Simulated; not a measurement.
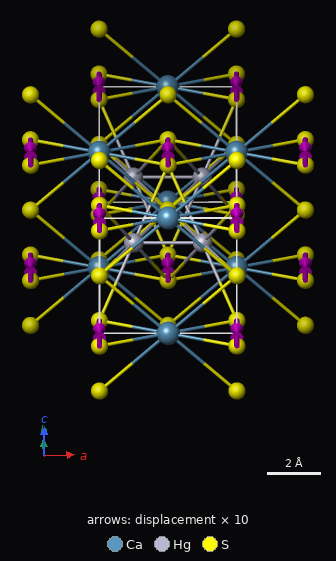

This is a relaxation of a crystal of CaHg2S3 (built on the CeAl2Cu3-65 type type). The starting structure is drawn; purple arrows show the displacements (the part carried along by the change of the cell is left out), magnified 10 times.

The picture is a ball-and-stick view of the conventional cell (2 times the calculation's cell), seen from a free direction. Lengths and directions refer to the drawn axes.

Method: DFT, r2SCAN+rVV10, plane waves, PAW. Settings: plane-wave cutoff 500 eV; k-point mesh 6 × 6 × 6; occupations fermi dirac; smearing width 0.03 eV; no spin polarisation; cell and atoms relaxed; force threshold 0.01 eV/Å; at most 120 steps.

> Atoms of which element are displaced furthest, and by how much?

Sulfur: up to 0.11 Å, against 0.00 Å for mercury.

> What happened in the run?

The energy falls by 24.8 meV per atom in 7 accepted moves (8 points after the start). The largest force component goes from 0.23 to 0.0031 eV/Å. Pressure: 1.41 GPa at the start and 0.02 GPa at the end. The SCF was repeated once at an unchanged geometry on a basis and grid sized afresh for the cell, which shifted the energy by 0.6 meV per atom at most. The largest moves relative to the cell, 0.11 Å, are those of S atoms. Hg and Ca stay in place. The volume changes by +9.5 %, with a 5.204 → 5.235 Å (+0.6 %), b 11.505 → 11.941 Å (+3.8 %), c 4.840 → 5.074 Å (+4.8 %). Some distances before and after: Hg–S 3.263 → 3.452 Å, S–S 2.232 → 2.089 Å, Hg–S 3.157 → 3.260 Å, Ca–S 3.553 → 3.645 Å. Among the angles between lasting bonds that change: Ca–S–Ca 133.6° → 136.5°, S–Ca–S 133.6° → 136.5°. The space group stays Cmmm (No. 65). Cost: 7.4 min on 2 threads of Intel(R) Xeon(R) Processor @ 2.50GHz (Skylake/Cascade Lake), with other jobs on the host, peak memory 1.3 GiB.
